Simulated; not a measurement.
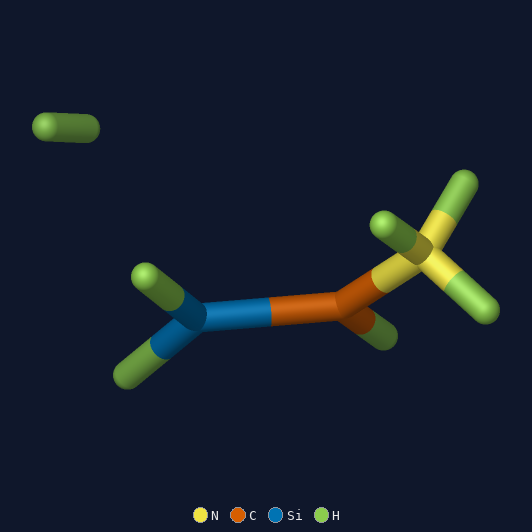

The species has charge +1 and is a spin singlet. Computed geometry: PBE0-D4/def2-TZVP optimisation. No frequency run is at hand to confirm it as a minimum. Method: RKS PBE0-D4/def2-TZVPP.

Predict the main results.

The species is CH8NSi(+).
- HOMO energy (Kohn–Sham orbital): −11.72 eV
- LUMO energy (Kohn–Sham orbital): −5.89 eV
- HOMO–LUMO gap: 5.84 eV
- dispersion correction: −12.0 kJ/mol

Time and hardware: the PBE0-D4/def2-TZVPP run behind this (11 atoms in its input) took 2.7 s (wall time) on 2 threads of Arm Neoverse V2. The host was shared with other jobs. The program was a development build.
